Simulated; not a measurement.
**Single-point calculation of SiH3O2**

System: SiH3O2, multiplicity 2, SMILES [O][SiH2]O.
Method: B3LYP/6-31G*, UKS.

The geometry comes from this level: PBE0-D4/def2-TZVP.

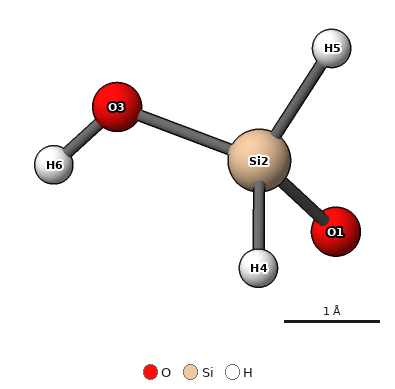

Fig. 1: The structure (ball-and-stick view, seen at a tilt; atoms are numbered from 1 in the order of the input). Bond lengths as drawn: H–O 0.96 Å, H–Si 1.48 to 1.49 Å and O–Si 1.63 to 1.65 Å.

## The input
```yaml
crystal:
  periodic: [false, false, false]
  atoms:
    - {symbol: O, position_ang: [-1.671900, -0.490300, 0.111200]}
    - {symbol: Si, position_ang: [-0.205500, 0.160400, -0.263400]}
    - {symbol: O, position_ang: [0.949700, 0.110200, 0.888500]}
    - {symbol: H, position_ang: [0.117000, -0.700300, -1.441700]}
    - {symbol: H, position_ang: [-0.353500, 1.594200, -0.594000]}
    - {symbol: H, position_ang: [1.206400, -0.738300, 1.253100]}
basis:
  gaussian:
    orbitals: "6-31G*"
magnetization:
  spin_polarized: true
  initial_magnetization: 1
hamiltonian:
  xc: {name: B3LYP}
accuracy: high
output:
  orbitals: {seedname: orbitals}
```

Machine: 1 thread of Arm Neoverse V2, 112 GiB of memory available, shared host.

Run as:
```bash
dft run input.yaml --threads 1 --pin off --max-ram 2610MiB --events-out events.jsonl --progress --plain --runs-dir runs
```

## The program's output
```
Functional definition: B3LYP
  name "B3LYP"
  parameter a0 = 0.2
  parameter ax = 0.72
  parameter ac = 0.81
  exchange = (1 - a0 - ax)*slater_x + ax*b88_x + a0*exact_x
  correlation = (1 - ac)*vwn_rpa_c + ac*lyp_c
1135 factors; integrals over basis functions are off by at most 3.4e-9 eV
mean field evaluation 1: about -12009.9543 eV, gradient 5.0e1 eV
mean field evaluation 2: about -11969.4219 eV, gradient 1.1e2 eV
mean field evaluation 4: about -12019.1409 eV, gradient 1.5e1 eV
mean field evaluation 8: about -12020.1281 eV, gradient 1.0e0 eV
mean field evaluation 16: about -12020.1361 eV, gradient 2.5e-2 eV
mean field evaluation 32: about -12020.1363 eV, gradient 3.9e-6 eV
mean field -12020.13634378 eV, -441.7318630927 hartree, gradient 9.3e-8 eV, S^2 0.753802; 2 other end points of the search recorded, 0 dependent functions left out
reference -12020.13637799 eV, -441.7318643501 hartree; 17, 16 occupied and 38, 39 virtual orbitals, 1135 factors
Total energy: -12020.13637799 eV, -441.7318643501 hartree
```

## Key numbers

- outcome: converged
- total energy: −441.731864 hartree
- basis functions: 55
- ⟨S²⟩: 0.754
- SCF solution under orbital rotations: stable
- HOMO (either spin): −8.54 eV
- LUMO (either spin): −4.84 eV
- wall time: 11 s
- peak memory: 0.18 GiB
